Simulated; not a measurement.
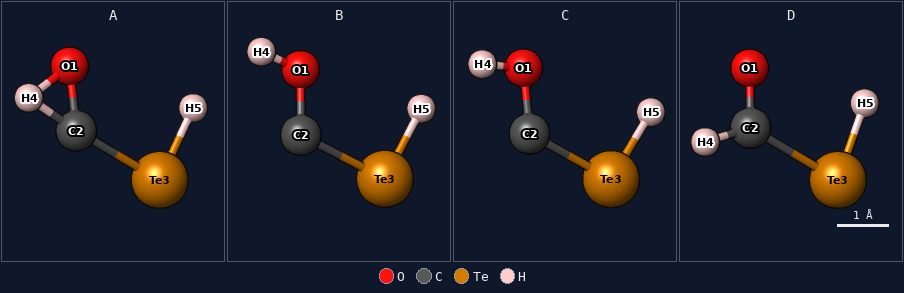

4 geometries from a converged minimum-energy path of CH2OTe, shuffled. The picture is a ball-and-stick view, seen at a tilt.

Theory: RKS PBE0/def2-SVPD. Run with 7 movable images; climbing image; force threshold 0.05 eV/Å; iteration limit 60; starting path through a guess of the saddle point.

One of them is the converged climbing image. Which?

A. In order along the path, whose images run from 0 to 8: D (image 2, +0.52 eV), A (image 5, +3.47 eV), C (image 7, +2.23 eV), B (image 8, +2.09 eV). A hydrogen atom shifts from one atom to another. Breaking: C2–H4 (1.12 → 1.26 at the top → 1.85 Å). Forming: O1–H4 (2.03 → 1.18 at the top → 0.97 Å).

Run times: of two timed runs behind this, the shorter needed 36 s of wall time and the longer 1.8 min, on 2 threads of Intel Xeon Platinum 8488C (Sapphire Rapids). The hosts were shared, so the times are rough. The program was a development build.
